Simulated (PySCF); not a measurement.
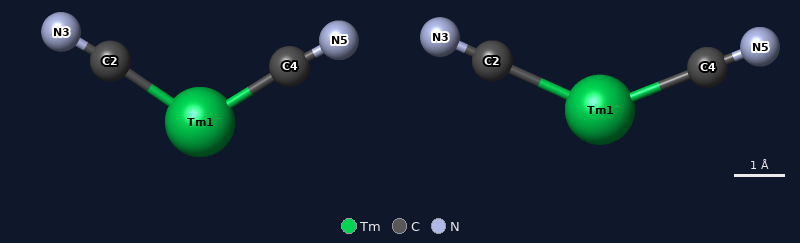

Two geometries of TmC$_{2}$N$_{2}$ (charge +1), drawn at one scale. One is the start of a relaxation, the other its converged end. Style: ball-and-stick. Shown at a tilt.

Theory: RKS PBE0, Tm lcecp-1-SVP with ECP58, C def2-SVP, N def2-SVP; non-relativistic Hamiltonian with scalar-relativistic core potentials; density fitting (PySCF). Set-up: symmetry kept (C2v).

> Which one is relaxed?

The left one is the relaxed one. After 14 geometry steps the energy has fallen by 45.5 kJ/mol. The largest force component goes from 1.5 to 0.0065 eV/Å. The largest moves after the best rigid fit, 0.45 Å, are those of N3 and N5. Largest moves by element: N 0.45 Å, C 0.37 Å, Tm 0.26 Å. Some distances before and after: Tm1–C2 2.403 → 2.215 Å. Among the angles between lasting bonds that change: C2–Tm1–C4 131.8° → 111.1°, Tm1–C2–N3 180.0° → 176.2°. Cost: 32 s on 2 threads of Arm Neoverse V2 (shared host), peak memory 0.71 GiB.
